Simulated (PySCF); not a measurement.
## Electronic structure of C₅H₁₃BOSi (SMILES B[SiH2]OC/C=C/CC) in real space

```yaml
atoms:
  - { symbol: B, position_ang: [-4.5184, 0.7748, 0.2114] }
  - { symbol: Si, position_ang: [-3.3449, -0.7609, 0.4321] }
  - { symbol: O, position_ang: [-1.8685, -0.2858, -0.0680] }
  - { symbol: C, position_ang: [-0.6753, -1.0224, -0.0393] }
  - { symbol: C, position_ang: [0.4542, -0.1738, -0.5333] }
  - { symbol: C, position_ang: [1.4842, 0.1955, 0.2090] }
  - { symbol: C, position_ang: [2.6195, 1.0482, -0.2586] }
  - { symbol: C, position_ang: [3.9648, 0.3838, 0.0302] }
  - { symbol: H, position_ang: [-4.1744, 1.8217, -0.1747] }
  - { symbol: H, position_ang: [-5.6463, 0.6534, 0.4945] }
  - { symbol: H, position_ang: [-3.2239, -1.2820, 1.8160] }
  - { symbol: H, position_ang: [-3.7203, -1.9886, -0.3111] }
  - { symbol: H, position_ang: [-0.7885, -1.9106, -0.6766] }
  - { symbol: H, position_ang: [-0.4802, -1.3645, 0.9841] }
  - { symbol: H, position_ang: [0.3573, 0.1662, -1.5553] }
  - { symbol: H, position_ang: [1.5541, -0.1425, 1.2356] }
  - { symbol: H, position_ang: [2.5225, 1.2442, -1.3278] }
  - { symbol: H, position_ang: [2.5786, 2.0082, 0.2652] }
  - { symbol: H, position_ang: [4.0354, -0.5682, -0.4910] }
  - { symbol: H, position_ang: [4.0779, 0.1999, 1.0965] }
  - { symbol: H, position_ang: [4.7833, 1.0202, -0.2981] }
```

Geometry: GFN2-xTB.

The calculation used PBE0/pcSseg-1, SCF density, gas phase, non-relativistic (PySCF 2.14.0).

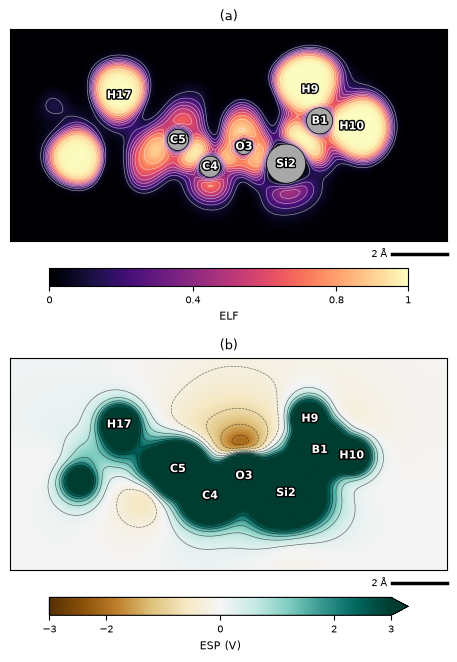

Figure 1. (a) electron localisation function; (b) electrostatic potential on the plane of atoms O3, C4 and C5. Grey discs cover the atomic cores in the ELF map.

### Read the bonding off the picture.

- The plane passes through B, Si, O, C and H nuclei.
- C–O (1.40 Å): the ELF peaks at about 0.90 between the atoms (a shared but strongly polarised pair).
- Si–O (1.63 Å): the ELF peaks at about 0.85 between the atoms, as expected for a polar covalent bond.
- Si–B (1.95 Å): the ELF peaks at about 1 between the atoms; a covalent bond.
- C–C (1.50 Å): the ELF peaks at about 0.95 between the atoms (a shared electron pair).
- B–H (1.17 Å): the ELF climbs to about 1 towards the hydrogen, as it does in any bond to H; an ordinary covalent bond to hydrogen.
- The ELF also peaks beside O3, away from the bonds: lone-pair regions.
- In this plane, outside the dense part of the molecule, the potential is most negative (−2.1 V) near O3.

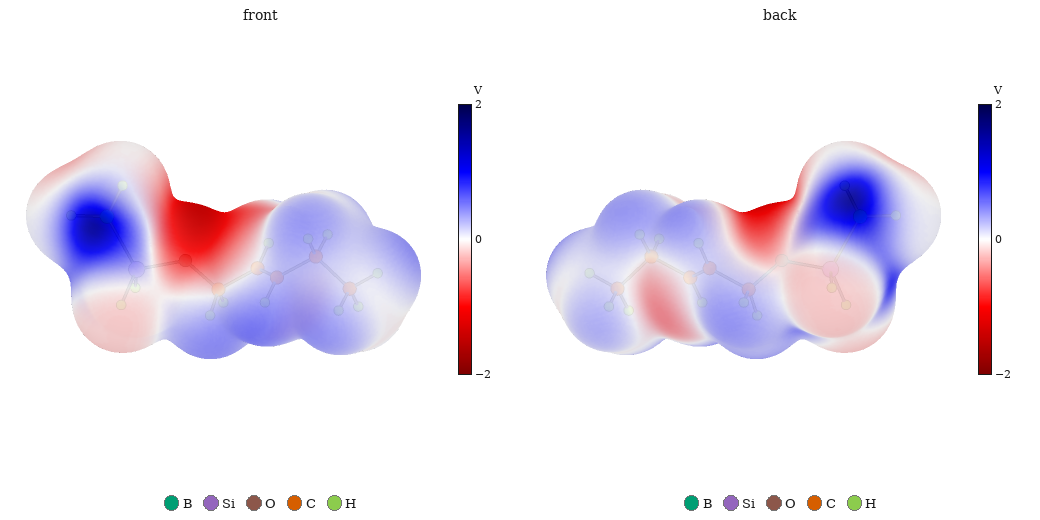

Figure 2. The molecular electrostatic potential painted on the density surface at 0.001 e/bohr³, seen from the front and from behind; the colour scale runs from red (negative) to blue (positive).

### Where is the surface potential most negative and most positive?

The most negative region (about −1.4 V) lies over O3, the most positive (about +1.5 V) over B1. O3 is a likely acceptor of a hydrogen bond.

### How polar is the molecule by this calculation?

Its dipole moment is 0.66 D.

Timing: the PBE0/pcSseg-1 NMR shielding run behind this (21 atoms in its input) needed 1.8 min (wall time) on one thread of Intel Xeon at 2.7 GHz, with a peak memory of 0.95 GiB. The host was shared, so the time is rough.
